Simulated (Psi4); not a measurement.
**UB3LYP/6-31G(d) (spherical functions, sweep point 8) run of C3H2N (SMILES [H]/N=[C]/C#C)**

What is the vertical electron affinity of C3H2N at UB3LYP/6-31G* (spherical functions, sweep point 8)? 

The calculation is run with Psi4 1.11.

4 further runs of the same task are left out: 4 set aside as unsound or not needed.

## Step 1: The structure to begin with

C3H2N: 6 atoms, total charge 0, spin state doublet. SMILES: `[H]/N=[C]/C#C`. The coordinates come from a GFN2-xTB relaxation.

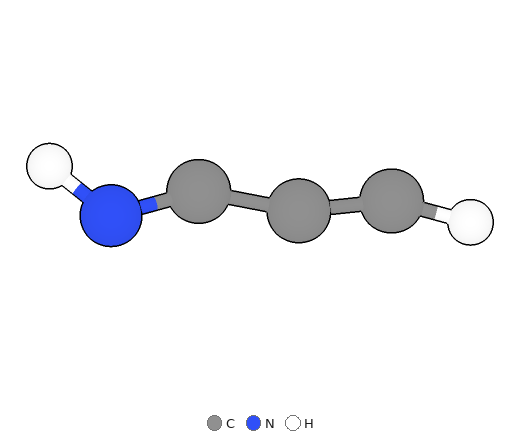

Viewed from a chosen angle; carbon grey, nitrogen blue, hydrogen white.

## Step 2: A single-point energy at UB3LYP/6-31G(d) (spherical functions, sweep point 8)

Contents of c3h2n.dat:

```
memory 1.6 GB

molecule {
  0 2
  C      1.528910     0.134890    -0.963860
  C      0.565090     0.019690    -0.201230
  C     -0.667520    -0.028160     0.262280
  N     -1.483520    -0.174770     1.162930
  H      2.538190     0.156530    -1.256720
  H     -2.481150    -0.108170     0.996590
  units angstrom
  symmetry c1
}

set {
  basis 6-31G*
  reference uks
  puream true
  scf_type pk
  dft_radial_points 250
  dft_spherical_points 1202
  maxiter 150
}

result, w = energy("b3lyp", return_wfn=True)
print_variables()
```

Command:

```bash
$ psi4 -n 1 c3h2n.dat c3h2n.out
```

c3h2n.out, shortened:

```text
[...]
  Running in c1 symmetry.
[...]
  Nuclear repulsion =   83.780191782214857
[...]
  Multiplicity = 2
[...]
  Nalpha       = 14
  Nbeta        = 13
[...]
    Number of basis functions: 60
[...]
   @UKS iter   1:  -169.90862888441185   -3.39773e-01   1.01993e-02 ADIIS/DIIS
[...]
   @UKS iter  12:  -170.11395887606648   -1.64424e-08   3.26561e-07 DIIS
[...]
   @S^2 Observed:                7.687013034E-01
[...]
    Orbital Energies [Eh]
    ---------------------
    Alpha Occupied:
       1A    -14.358371     2A    -10.255942     3A    -10.209795
       4A    -10.204905     5A     -0.937812     6A     -0.788679
       7A     -0.679707     8A     -0.565030     9A     -0.518204
      10A     -0.409843    11A     -0.388991    12A     -0.316440
      13A     -0.286687    14A     -0.178467
    Alpha Virtual:
      15A     -0.060259    16A      0.056471    17A      0.093105
      18A      0.138454    19A      0.146443    20A      0.298341
      21A      0.401901    22A      0.405343    23A      0.481155
      24A      0.503765    25A      0.509984    26A      0.583105
[...]
  @UKS Final Energy:  -170.11395887606648
   => Energetics <=
    Nuclear Repulsion Energy =             83.7801917822148567
    One-Electron Energy =                -394.0272933267690405
    Two-Electron Energy =                 159.4269951992219774
    DFT Exchange-Correlation Energy =     -19.2938525307342630
    Empirical Dispersion Energy =           0.0000000000000000
    VV10 Nonlocal Energy =                  0.0000000000000000
    Total Energy =                       -170.1139588760664765
[...]
 Multipole Moments:
 ------------------------------------------------------------------------------------
     Multipole            Electronic (a.u.)      Nuclear  (a.u.)        Total (a.u.)
 ------------------------------------------------------------------------------------
 L = 1.  Multiply by 2.5417464519 to convert [e a0] to [Debye]
 Dipole X            :         -0.2943047            0.1872873           -0.1070174
 Dipole Y            :         -0.0110125            0.0775682            0.0665557
 Dipole Z            :          0.1089726           -0.4339714           -0.3249989
 Magnitude           :                                                    0.3485780
[...]
```

Run time: 44 s. Hardware: 1 thread of Intel Xeon 6975P-C (Granite Rapids), shared host; peak memory 1.2 GiB.

## Step 3: The singlet anion

Contents of c3h2n.in:

```
memory 1600 mb

molecule geom {
  -1 1
  C      1.528910     0.134890    -0.963860
  C      0.565090     0.019690    -0.201230
  C     -0.667520    -0.028160     0.262280
  N     -1.483520    -0.174770     1.162930
  H      2.538190     0.156530    -1.256720
  H     -2.481150    -0.108170     0.996590
  symmetry c1
}

set globals {
  basis 6-31G*
  puream true
  scf_type pk
  dft_radial_points 250
  dft_spherical_points 1202
}

e_tot, wfn = energy("b3lyp", return_wfn=True)
```

Command:

```bash
$ psi4 c3h2n.in c3h2n.out -n 1
```

c3h2n.out, shortened:

```text
[...]
  Running in c1 symmetry.
[...]
  Nuclear repulsion =   83.780191782214857
[...]
  Multiplicity = 1
[...]
  Nalpha       = 14
  Nbeta        = 14
[...]
    Number of basis functions: 60
[...]
   @RKS iter   1:  -169.72890956498634   -1.60053e-01   1.31066e-02 ADIIS/DIIS
[...]
   @RKS iter  10:  -170.09499077603323   -9.44888e-09   1.57575e-07 DIIS
[...]
    Orbital Energies [Eh]
    ---------------------
    Doubly Occupied:
       1A    -14.086310     2A     -9.953357     3A     -9.944208
       4A     -9.919298     5A     -0.667995     6A     -0.517517
       7A     -0.403143     8A     -0.303757     9A     -0.255179
      10A     -0.129050    11A     -0.127653    12A     -0.044735
      13A     -0.030586    14A      0.111015
[...]
  @RKS Final Energy:  -170.09499077603323
   => Energetics <=
    Nuclear Repulsion Energy =             83.7801917822148567
    One-Electron Energy =                -401.1319635475133509
    Two-Electron Energy =                 166.8251329040311646
    DFT Exchange-Correlation Energy =     -19.5683519147658842
    Empirical Dispersion Energy =           0.0000000000000000
    VV10 Nonlocal Energy =                  0.0000000000000000
    Total Energy =                       -170.0949907760332280
[...]
 Multipole Moments:
 ------------------------------------------------------------------------------------
     Multipole            Electronic (a.u.)      Nuclear  (a.u.)        Total (a.u.)
 ------------------------------------------------------------------------------------
 L = 1.  Multiply by 2.5417464519 to convert [e a0] to [Debye]
 Dipole X            :         -0.4252543            0.1872873           -0.2379670
 Dipole Y            :         -0.0908290            0.0775682           -0.0132608
 Dipole Z            :          0.5431436           -0.4339714            0.1091722
 Magnitude           :                                                    0.2621502
[...]
```

Wall time 24 s (1 thread of Intel Xeon 6975P-C (Granite Rapids), shared host); peak memory 1.2 GiB.

## Step 4: Summary of results

At UB3LYP/6-31G* (spherical functions, sweep point 8):

| quantity | value |
| --- | --- |
| doublet C3H2N: total energy | -170.11396 Eh |
| doublet C3H2N: dipole moment | 0.89 D |
| doublet C3H2N: HOMO energy (highest over α and β) | -4.86 eV |
| doublet C3H2N: LUMO energy (lowest over α and β) | -1.98 eV |
| doublet C3H2N: ⟨S²⟩ | 0.769 |
| singlet anion: total energy | -170.09499 Eh |
| singlet anion: HOMO energy | 3.02 eV |
| singlet anion: LUMO energy | 5.49 eV |
| singlet anion: HOMO–LUMO gap (to an unbound level, set by the basis) | 2.47 eV |
| vertical electron affinity (to the singlet anion) | -0.516 eV |

**Reading.** The anion lies 0.52 eV (11.9 kcal/mol) above the neutral: the electron isn't bound at this level, and such a value depends on the basis. Without diffuse functions anions come out too high. The HOMO (singlet anion) lies at positive energy, 3.02 eV; only total energies tell whether the electron is bound.
